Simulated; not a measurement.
# V/MgO/Au: conductance against the thickness of the layer, part 7 of 7

Wanted: T(E), the conductance and its decay constant for V/MgO/Au. The lower electrode is V bcc(001), the upper one Au fcc(001); the barrier is MgO rock salt(001) (non-polar). In the first transport cell, after relaxation, the nearest pair of electrode and barrier is V–O at 2.01 Å, along the normal, at the lower face and Au–Mg at 3.04 Å, along the normal, at the upper one. All share a net of side 3.005 Å, which strains the lower electrode by +0.8 %, the upper one by +2.2 % and the barrier by +0.0 %, against typed lattice constants near PBE's. The first steps treat the bulk electrodes alone.

PBE DFT, plane waves, PAW files (the session's first sound run).

So far. Step 12 (Conductance, atomic planes in the barrier 9, gap …): G = 1.1e6 S/m² (1/G = 9.3e5 Ω µm²), 0.031 times the step before of this kind. Apart from band edges and resonances, the largest error estimate is 48 %, from the mesh across the current. For edges and narrow resonances that could lie between the energies solved the program puts 261 %, while dropping every other energy moves G by 15 %.

**14. Comparing the runs**

Times are for 4 threads of Arm Neoverse V2, shared host. The series side by side:

```
no.  gap between the electrodes (Å)  junction conductance (S/m²)  resistance-area product beyond the leads (Ω um²)     time  memory (GiB)
  1                            7.36                      4.59e12                                            0.2173  3.9 min           2.8
  2                            9.54                      2.59e11                                             3.857  4.1 min           2.9
  3                           11.73                      2.00e10                                             50.03  4.6 min           3.2
  4                           13.91                       1.86e9                                             537.7  4.9 min           3.4
  5                           16.09                       2.38e8                                              4199  5.3 min           3.7
  6                           18.28                     34483000                                             28999  5.7 min           3.9
  7                           22.64                      1075500                                            929780  6.6 min           4.4
  8                           24.83                       211840                                           4720500  7.4 min           4.7
```

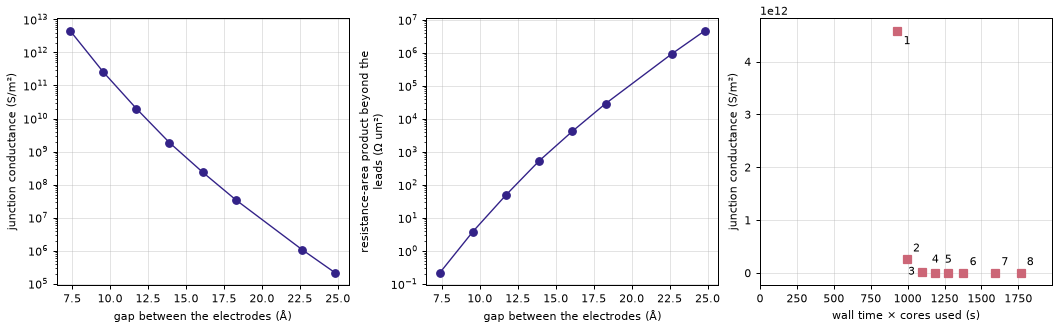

The series as plots; the last panel sets the first result against cost, with the runs numbered as in the table.

The runs together. Transmission, zone mean against energy, zero at the Fermi level:

```
energy (eV)     7.36    9.54   13.91   16.09    22.64    24.83
     -0.260  0.00683  2.3e-4  1.7e-6  9.1e-8  2.3e-10  4.6e-11
     -0.223  0.00679  2.5e-4  1.7e-6  1.0e-7  2.7e-10  5.4e-11
     -0.185  0.00620  2.7e-4  1.5e-6  1.1e-7  3.1e-10  6.3e-11
     -0.147  0.00619  2.9e-4  1.5e-6  1.3e-7  3.7e-10  7.4e-11
     -0.110  0.00555  2.9e-4  1.4e-6  1.4e-7  4.3e-10  8.9e-11
     -0.072  0.00602  3.6e-4  1.6e-6  1.8e-7  5.6e-10  1.1e-10
     -0.035  0.00545  3.0e-4  1.6e-6  1.8e-7  6.8e-10  1.4e-10
      0.003  0.00515  2.7e-4  1.5e-6  1.8e-7  8.0e-10  1.7e-10
      0.040  0.00518  2.9e-4  2.6e-6  3.5e-7   1.6e-9  3.1e-10
      0.077  0.00488  2.6e-4  2.3e-6  3.1e-7   1.6e-9  3.4e-10
      0.115  0.00496  3.0e-4  4.6e-6  7.8e-7   5.4e-9   1.1e-9
      0.152  0.00481  2.8e-4  4.2e-6  7.2e-7   5.2e-9   1.1e-9
      0.190  0.00471  2.8e-4  4.7e-6  8.6e-7   7.7e-9   1.7e-9
      0.228  0.00481  3.2e-4  7.9e-6  1.6e-6   1.9e-8   4.3e-9
      0.265  0.00468  2.9e-4  6.8e-6  1.4e-6   1.8e-8   4.2e-9
```

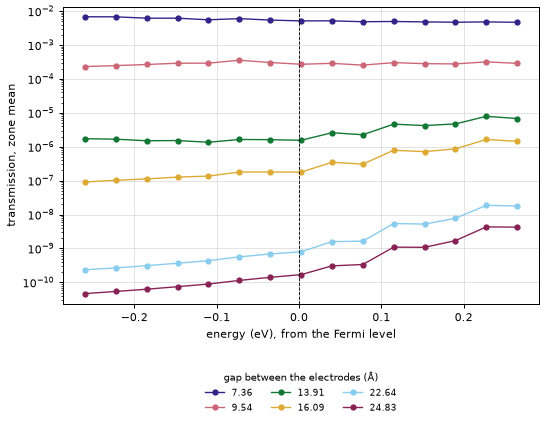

Transmission, zone mean against energy.

**15. Fit against thickness**

This step: Fit of the logarithm of the conductance against the barrier's thickness, from PBE DFT, plane waves, PAW files.

No new run: the logarithm is fitted against the thickness.

Numbers from this step:

* decay constant of the conductance: 0.95 Å⁻¹
* r.m.s. misfit of ln G: 0.56

From the end points alone, β = ln(4.59e+12 / 2.12e+05) / 17.47 Å = 16.89 / 17.47 Å = 0.97 Å⁻¹. One end point carries an error estimate of 52 %; a factor of 1.5 on it would move β by 0.02 Å⁻¹.

**16. A repeat with changed settings, 27 atoms: output.transmission.temperature = 900.0**

This step: PBE DFT, plane waves, PAW files; ballistic transmission by layer matching between semi-infinite leads; changed: output.transmission.temperature = 900.0.

System of this step: V/MgO/Au. The cell holds 27 atoms: 11 V, 4 O, 4 Mg and 8 Au. Its edges and angles: a = 3.005 Å, b = 3.005 Å, c = 54.510 Å, α = 90.0°, β = 90.0°, γ = 90.0°. Regions: left electrode, 11 atoms (11 V); barrier, 8 atoms (4 O and 4 Mg); right electrode, 8 atoms (8 Au). Vacuum lies along c.

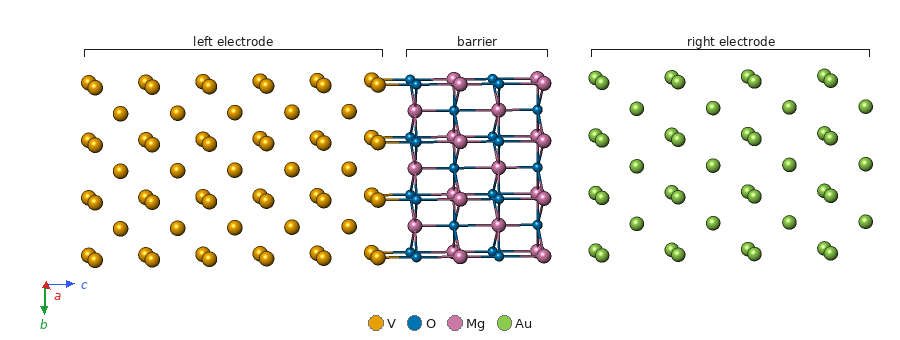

The cell of this step (vanadium orange, oxygen blue, magnesium pink, gold green). 1×3×1 cells are drawn. Some periodic images of atoms are drawn too.

It is meant to test how the leads' temperature enters. Where the input is shown as a difference, that is against the step before, not the twin.

File input.yaml:

```yaml
crystal:
  lattice:
    - [3.005, 0.0, 0.0]
    - [0.0, 3.005, 0.0]
    - [0.0, 0.0, 54.5104628866]
  atoms:
    - { symbol: V, position: [0.0, 0.0, 0.1284157138] }
    - { symbol: V, position: [0.5, 0.5, 0.1558608516] }
    - { symbol: V, position: [0.0, 0.0, 0.1833059894] }
    - { symbol: V, position: [0.5, 0.5, 0.2107511273] }
    - { symbol: V, position: [0.0, 0.0, 0.2381962651] }
    - { symbol: V, position: [0.5, 0.5, 0.2656414029] }
    - { symbol: V, position: [0.0, 0.0, 0.2930865408] }
    - { symbol: V, position: [0.5, 0.5, 0.3205316786] }
    - { symbol: V, position: [0.0, 0.0, 0.3479768164] }
    - { symbol: V, position: [0.5, 0.5, 0.3754219543] }
    - { symbol: V, position: [0.0, 0.0, 0.4001732596] }
    - { symbol: O, position: [0.0, 0.0, 0.4371155269] }
    - { symbol: Mg, position: [0.5, 0.5, 0.438678874] }
    - { symbol: O, position: [0.5, 0.5, 0.4762050464] }
    - { symbol: Mg, position: [0.0, 0.0, 0.4791491501] }
    - { symbol: O, position: [0.0, 0.0, 0.5163743752] }
    - { symbol: Mg, position: [0.5, 0.5, 0.51909749] }
    - { symbol: O, position: [0.5, 0.5, 0.5563886348] }
    - { symbol: Mg, position: [0.0, 0.0, 0.5594500139] }
    - { symbol: Au, position: [0.0, 0.0, 0.6152983849] }
    - { symbol: Au, position: [0.5, 0.5, 0.6517472893] }
    - { symbol: Au, position: [0.0, 0.0, 0.6883867888] }
    - { symbol: Au, position: [0.5, 0.5, 0.7250262883] }
    - { symbol: Au, position: [0.0, 0.0, 0.7616657878] }
    - { symbol: Au, position: [0.5, 0.5, 0.7983052872] }
    - { symbol: Au, position: [0.0, 0.0, 0.8349447867] }
    - { symbol: Au, position: [0.5, 0.5, 0.8715842862] }
kpoints:
  mp_grid: { grid: [10, 10, 1] }
scf:
  occupations: { method: fermi_dirac, width: 0.1 }
  max_iter: 150
hamiltonian:
  xc: pbe
output:
  transmission:
    kmesh: [12, 12]
    e_range: [-3, 3]
    de: 0.1
    leads: [[4, 5], [23, 24]]
    temperature: 900.0
  dos: { projected: true, e_range: [-6, 5], de: 0.05 }
  write_potential: true
  write_density: true
  volumetric_format: npy
```

Command:

```console
> dft run input.yaml --threads 4 --pin off --max-ram 12288MiB --backend cpu --events-out ev --progress --plain --runs-dir out
```

Numbers of over 12 decimals in the logs are rounded to 6 here.

What it wrote:

```text
[...]
Crystal: 27 atoms, lattice volume = 492.231 Å³
Basis set: ecut = 420 eV, 9431 PW (Γ)
Bands: 216, of which v1, the nominal top of the filled ones, is band 180 counted from 1 (179 counted from 0)
Symmetry: 8 space group operations
[...]
k-points: 21 of 100
[...]
SCF iter   1: F=—  HF=-147204.989915 eV  |F-HF|=—  |Δ(HF+E_count)|=         —  Δρ=2.33e-2  dr2=1.16e2  ethr=1.77e-3  ⟨swp⟩=6.5  Hψ=16259  notcnv=0  defer=2
[...]
SCF iter  11: F=-147204.437804 eV  HF=-147204.437804 eV  |F-HF|=4.73e-8  |Δ(HF+E_count)|=   5.09e-9  Δρ=2.58e-6  dr2=7.74e-8  ethr=2.79e-11  ⟨swp⟩=9.1  Hψ=15000  notcnv=0
SCF 1 converged in 11 iterations: F = -147204.437804 eV  dr2 = 7.74e-8
[...]
transmission: 129 of 1288 steps passed
transmission: 259 of 1288 steps passed
[...]
transmission: 1288 of 1288 steps passed
[...]
SCF converged after 11 iterations
Free energy (F): -147204.437804 eV
[...]
Internal energy: -147203.756419 eV  (E = F + TS)
E sigma→0 (E₀):  -147204.097111 eV
Entropy (-TS):   -0.681385 eV (-25.236 meV/atom)
Fermi energy:    11.185650 eV
[...]
--- Band table (eV; the first three rows and the last of 21) ---
  k-point 0: bands = [... 176 lower, 11.4862, 11.5525, 11.5525, 11.5725, 11.5725, 11.5846, 11.5846, 11.6127, ... 32 higher]
  k-point 1: bands = [... 176 lower, 11.2722, 11.3350, 11.3503, 11.4467, 11.4532, 11.5288, 11.5445, 11.6481, ... 32 higher]
  k-point 2: bands = [... 176 lower, 11.0121, 11.1500, 11.1666, 11.2124, 11.3048, 11.4664, 11.4823, 11.6200, ... 32 higher]
  k-point 20: bands = [... 176 lower, 11.4722, 12.1980, 12.1980, 12.4926, 12.4926, 12.7603, 13.2868, 13.2868, ... 32 higher]
--- Transmission ---
  basis      : 81 plane waves across, 46 finite elements along
  points     : 28, standing for a mesh of 12 x 12
[...]
filled         : 6.5 meV under the level at which it is neutral
    channels       : 2.409722e0 a spin
[...]
slowest decay  : 0.1108 /Å at (0.4167, 0.2500)
[...]
filled         : 12.0 meV over the level at which it is neutral
    channels       : 1.006944e0 a spin
[...]
slowest decay  : 0.0950 /Å at (0.5000, 0.3333)
  junction   : crystal 0 to crystal 1, 14.43 to 39.82 Å
    transmission   : 1.643822e-5 a spin
[...]
resistance     : 4.7392e1 Ω µm² beyond half of each lead's own
```

Run time: 5.1 min. Hardware: 4 threads of Arm Neoverse V2, shared host; peak memory 3.8 GiB.

Numbers from this step:

* free energy: -147204.4378 eV
* Fermi energy: 11.19 eV
* transmission at the Fermi level (a spin, zone mean): 1.64e-5
* channels of the lower lead: 2.410
* channels of the upper lead: 1.007
* ballistic conductance of the lower lead: 2.15e15 S/m²
* potential step in the upper lead: 12 meV
* ballistic conductance of the upper lead: 8.50e14 S/m²
* junction conductance: 2.11e10 S/m²
* error estimates by source, in the log's order: 0.6, 17.2, 99.6, 19.8, 3.6 %
* resistance-area product beyond the leads: 47.39 Ω um²

One spin. The transmission, zone mean by energy, zero at the Fermi level:

```
energy (eV)  transmission, zone mean
      -3.00                   0.0118
      -2.70                   0.0197
      -2.60                   0.0197
      -2.30                  0.00425
      -1.90                   4.3e-5
      -1.60                   2.3e-5
      -1.20                   2.6e-5
      -0.90                   2.0e-5
      -0.50                   1.6e-5
      -0.20                   1.4e-5
       0.00                   1.6e-5
       0.20                   4.1e-5
       0.50                   1.7e-5
       0.90                   1.7e-5
       1.20                   2.4e-4
       1.60                   9.7e-4
       1.90                  0.00673
       2.10                   0.0299
       2.30                   0.0207
       2.60                   0.0172
       2.70                   0.0263
       3.00                  0.00567
```

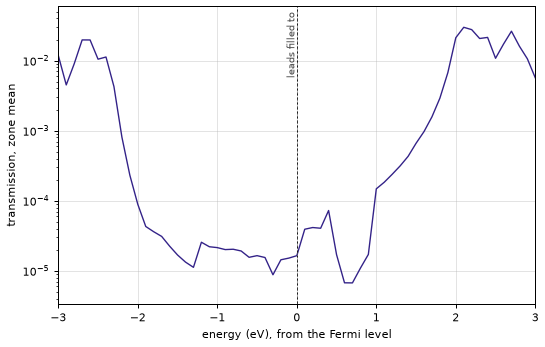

Transmission, zone mean against energy.

One spin. The open channels, zone mean by energy, zero at the Fermi level:

```
energy (eV)  lower lead  upper lead
     -3.000       0.993        2.31
     -2.500        1.59        2.28
     -2.000        1.22        2.32
     -1.500       0.771       0.799
     -1.000        1.97       0.812
     -0.500        2.30       0.896
      0.000        2.41        1.01
      0.500        1.15        1.01
      1.000        1.01        1.16
      1.500        1.54        1.05
      2.000        2.64        1.15
      2.500        2.29        1.07
      3.000        2.25        1.35
```

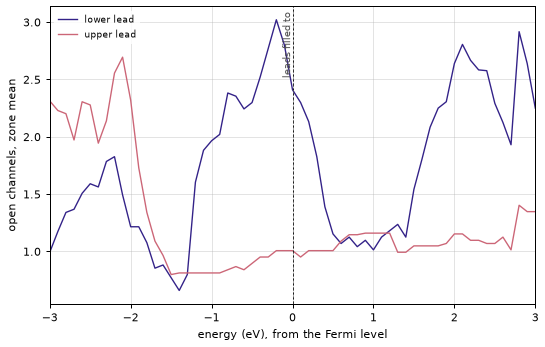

Open channels, zone mean against energy.

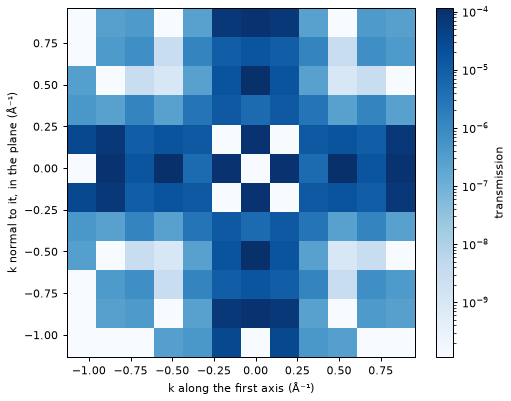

Transmission over k1 and k2. At 0.0000 eV from the Fermi level; zeros and values more than six decades under the largest are shown at that floor.

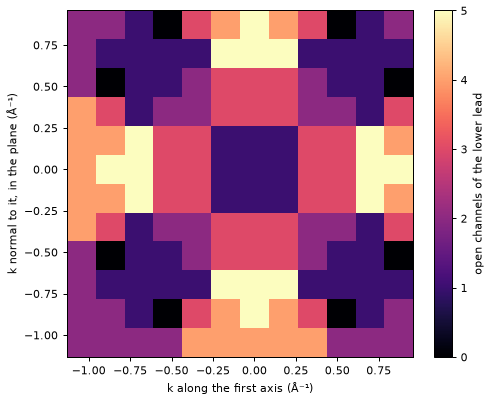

Open channels of the lower lead over k1 and k2. At 0.0000 eV from the Fermi level.

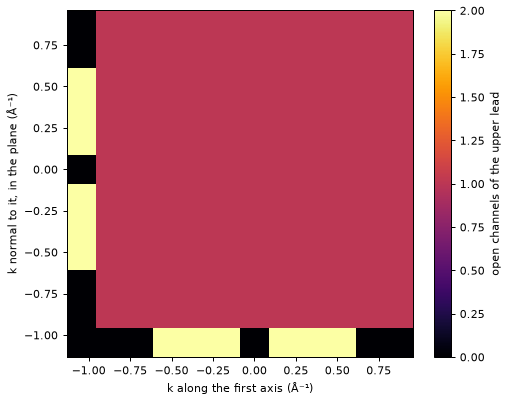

Open channels of the upper lead over k1 and k2. At 0.0000 eV from the Fermi level.

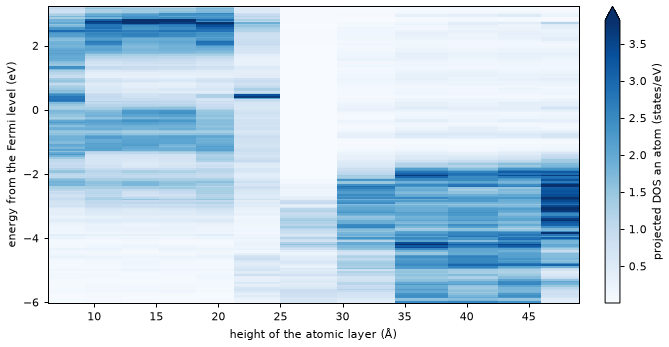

Projected DOS an atom over height of the atomic layer and energy from the Fermi level. Layers: V V V V V V V V V V V MgO MgO MgO MgO Au Au Au Au Au Au Au Au; projections on atoms miss part of the total, and the computed bands can run out at the top of the range; a column is the mean of 2 neighbouring layers, the last of those left over.

The temperature enters the conductance and not T(E) itself. With it this window yields a conductance, 2.1e10 S/m², which the twin's didn't.

**17. A repeat with changed settings, 23 atoms**

This step: PBE DFT, plane waves, PAW files; ballistic transmission by layer matching between semi-infinite leads; changed: output.transmission.leads = null.

System of this step: V/MgO/Au. The cell holds 23 atoms: 11 V, 2 O, 2 Mg and 8 Au. Cell: a = 3.005 Å, b = 3.005 Å, c = 50.143 Å, α = 90.0°, β = 90.0°, γ = 90.0°. Regions: left electrode, 11 atoms (11 V); barrier, 4 atoms (2 O and 2 Mg); right electrode, 8 atoms (8 Au). Vacuum lies along c.

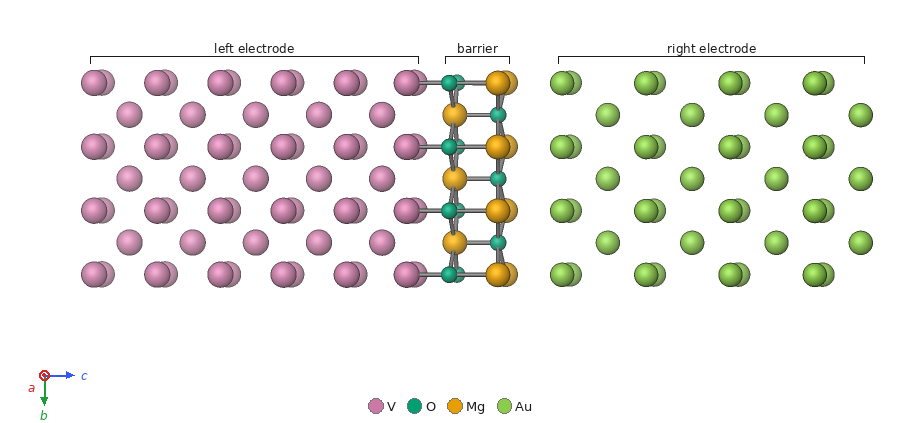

The cell of this step (vanadium pink, oxygen teal, magnesium orange, gold green). 1×3×1 cells are drawn. Some periodic images of atoms are drawn too.

This run repeats an earlier one, its twin (the conductance run, 2 atomic planes between the electrodes), with one setting changed (output.transmission.leads; files written aside). It is meant to test whether the program finds a usable lead, or takes the one named. Where the input is shown as a difference, that is against the step before, not the twin.

File input.yaml:

```yaml
crystal:
  lattice:
    - [3.005, 0.0, 0.0]
    - [0.0, 3.005, 0.0]
    - [0.0, 0.0, 50.1432116834]
  atoms:
    - { symbol: V, position: [0.0, 0.0, 0.1396001525] }
    - { symbol: V, position: [0.5, 0.5, 0.1694356401] }
    - { symbol: V, position: [0.0, 0.0, 0.1992711276] }
    - { symbol: V, position: [0.5, 0.5, 0.2291066151] }
    - { symbol: V, position: [0.0, 0.0, 0.2589421027] }
    - { symbol: V, position: [0.5, 0.5, 0.2887775902] }
    - { symbol: V, position: [0.0, 0.0, 0.3186130778] }
    - { symbol: V, position: [0.5, 0.5, 0.3484485653] }
    - { symbol: V, position: [0.0, 0.0, 0.3782840528] }
    - { symbol: V, position: [0.5, 0.5, 0.4081195404] }
    - { symbol: V, position: [0.0, 0.0, 0.4350265746] }
    - { symbol: O, position: [0.0, 0.0, 0.4751863494] }
    - { symbol: Mg, position: [0.5, 0.5, 0.4768858571] }
    - { symbol: O, position: [0.5, 0.5, 0.5177520536] }
    - { symbol: Mg, position: [0.0, 0.0, 0.5210800652] }
    - { symbol: Au, position: [0.0, 0.0, 0.5817925815] }
    - { symbol: Au, position: [0.5, 0.5, 0.6214160237] }
    - { symbol: Au, position: [0.0, 0.0, 0.661246661] }
    - { symbol: Au, position: [0.5, 0.5, 0.7010772983] }
    - { symbol: Au, position: [0.0, 0.0, 0.7409079356] }
    - { symbol: Au, position: [0.5, 0.5, 0.7807385729] }
    - { symbol: Au, position: [0.0, 0.0, 0.8205692102] }
    - { symbol: Au, position: [0.5, 0.5, 0.8603998475] }
kpoints:
  mp_grid: { grid: [10, 10, 1] }
scf:
  occupations: { method: fermi_dirac, width: 0.1 }
  max_iter: 150
hamiltonian:
  xc: pbe
output:
  transmission: { kmesh: [28, 28], e_range: [-0.26, 0.27], de: 0.0375 }
```

What it wrote:

```text
[...]
Crystal: 23 atoms, lattice volume = 452.794 Å³
Basis set: ecut = 420 eV, 8687 PW (Γ)
Bands: 197, of which v1, the nominal top of the filled ones, is band 164 counted from 1 (163 counted from 0)
Symmetry: 8 space group operations
[...]
k-points: 21 of 100
[...]
SCF iter   1: F=—  HF=-142216.838820 eV  |F-HF|=—  |Δ(HF+E_count)|=         —  Δρ=2.68e-2  dr2=1.24e2  ethr=1.77e-3  ⟨swp⟩=6.3  Hψ=14779  notcnv=0  defer=3
[...]
SCF iter  11: F=-142216.304301 eV  HF=-142216.304301 eV  |F-HF|=1.38e-8  |Δ(HF+E_count)|=   1.69e-9  Δρ=1.06e-6  dr2=2.14e-8  ethr=3.06e-11  ⟨swp⟩=5.9  Hψ=9639  notcnv=0
SCF 1 converged in 11 iterations: F = -142216.304301 eV  dr2 = 2.14e-8
[...]
transmission: 1176 of 11760 steps passed
transmission: 2352 of 11760 steps passed
[...]
transmission: 11760 of 11760 steps passed
SCF converged after 11 iterations
Free energy (F): -142216.304301 eV
[...]
Internal energy: -142215.622874 eV  (E = F + TS)
E sigma→0 (E₀):  -142215.963588 eV
Entropy (-TS):   -0.681427 eV (-29.627 meV/atom)
Fermi energy:    11.298728 eV
[...]
--- Band table (eV; the first three rows and the last of 21) ---
  k-point 0: bands = [... 160 lower, 11.6005, 11.6687, 11.6687, 11.6883, 11.6883, 11.6984, 11.6984, 11.7259, ... 29 higher]
  k-point 1: bands = [... 160 lower, 11.3858, 11.4491, 11.4652, 11.5601, 11.5672, 11.6437, 11.6582, 11.7718, ... 29 higher]
  k-point 2: bands = [... 160 lower, 11.1266, 11.2637, 11.2820, 11.3270, 11.4204, 11.5817, 11.5956, 11.7346, ... 29 higher]
  k-point 20: bands = [... 160 lower, 11.5889, 12.3149, 12.3149, 12.6041, 12.6041, 12.8733, 13.4278, 13.4278, ... 29 higher]
--- Transmission ---
  basis      : 81 plane waves across, 68 finite elements along
  points     : 120, standing for a mesh of 28 x 28
[...]
filled         : 5.7 meV over the level at which it is neutral
    channels       : 2.544643e0 a spin
[...]
slowest decay  : 0.0175 /Å at (0.3571, 0.2857)
[...]
filled         : 17.1 meV under the level at which it is neutral
    channels       : 1.011480e0 a spin
[...]
slowest decay  : 0.0394 /Å at (0.4643, 0.4286)
  junction   : crystal 0 to crystal 1, 14.43 to 35.45 Å
    transmission   : 5.153896e-3 a spin
[...]
resistance     : 2.1725e-1 Ω µm² beyond half of each lead's own
  junction   : crystal 0 to crystal 0, 14.43 to 63.08 Å
    transmission   : 9.476230e-11 a spin
[...]
resistance     : 8.1199e6 Ω µm² beyond half of each lead's own
  junction   : crystal 1 to crystal 0, 37.45 to 63.08 Å
    transmission   : 2.344595e-9 a spin
[...]
resistance     : 1.6712e5 Ω µm² beyond half of each lead's own
  junction   : crystal 1 to crystal 1, 37.45 to 85.60 Å
    transmission   : 2.772158e-10 a spin
[...]
resistance     : 1.1260e7 Ω µm² beyond half of each lead's own
```

Run time: 9.9 min. Hardware: 4 threads; peak memory 2.8 GiB; 35 min of CPU time.

This number moved little. The conductance is 4.6e12 S/m² against 4.6e12 S/m² in the twin: no change within 1 %, at 2.6 times the CPU time.

The two runs compared:

```
                                        quantity  this run  sound run  difference
                     junction conductance (S/m²)  4.586e12   4.586e12       5.0e8
resistance-area product beyond the leads (Ω um²)   0.21725    0.21727     -2.0e-5
```

**18. Summary of results**

| Item | Value |
| --- | --- |
| 1/G at 7.36 Å gap | 0.218 Ω um² |
| 1/G at 24.8 Å gap | 4.7e6 Ω um² |
| decay constant β | 0.95 Å⁻¹ |

**Reading.** A fit of ln G against d gives β = 0.95 Å⁻¹, and step by step the slopes are 1.32, 1.17, 1.09, 0.94, 0.88, 0.80 and 0.74 Å⁻¹. They differ by more than a fifth, so the fit is an average; how much of this is a real bend and how much error of the runs wasn't traced. At the Fermi level the layers of the barrier in the wide-window run (4 planes) hold from 0.0014 to 0.053 states an eV and atom. For band edges and narrow resonances between the energies solved the program's estimate reaches 321 %, so such features can't be ruled out. The program's largest other error estimate on these conductances is 60 %, from the leads' potential steps, in the run that gave 2.0e10 S/m². No spin-orbit coupling, phonons, disorder or image charges enter; the interfaces are ordered, one cell wide and lattice-matched by strain. Semilocal gaps are too small, which can bring a band edge of the barrier nearer to the Fermi level than it is.

[Logs are printed without paths, hosts, clocks, repeated set-up lines and the standing remarks that a program may print on its own settings, such as how far it seeks lower states.]

[Hosts, paths, dates, database ids (printed as entryN), source tags and the programs' standing remarks are cut or masked in the printed files.]
